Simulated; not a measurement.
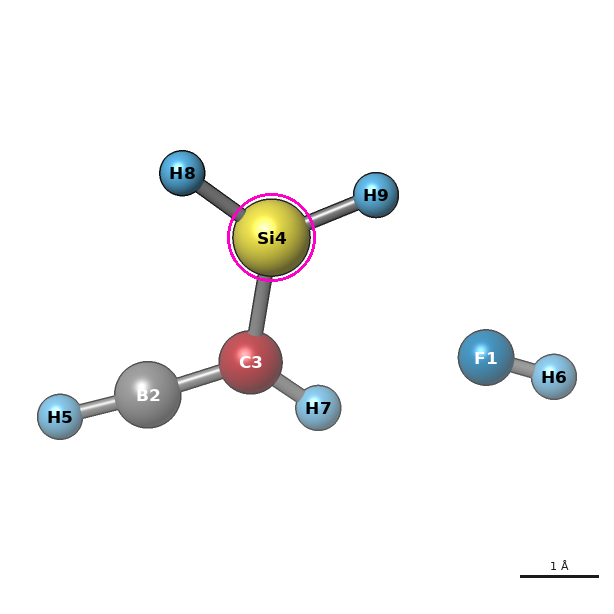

Orthographic view. Depth is shown by fading: the farther an atom, the more it takes the colour of the background. Charge +1, singlet. The computed structure is the end point of a PBE0-D4/def2-TZVP optimisation. No frequency run is at hand to confirm it as a minimum.

Which atoms are bonded to the circled atom?

Answer. The circled atom is Si4; it is bonded to C3, H8, H9.

What is the shortest path along bonds from the circled atom to H5?

Answer. Si4–C3–B2–H5, 3 bonds; through space the two are 3.67 Å apart.

Which two atoms are farthest apart in space?

Answer. H5 and H6, 6.42 Å.

A run of the PBE0-D4/def2-TZVP calculation behind this (9 atoms in its input) needed 42 s (wall time) on 2 threads of Intel Xeon Platinum 8175M. The host was shared with other jobs. The program was a development build.
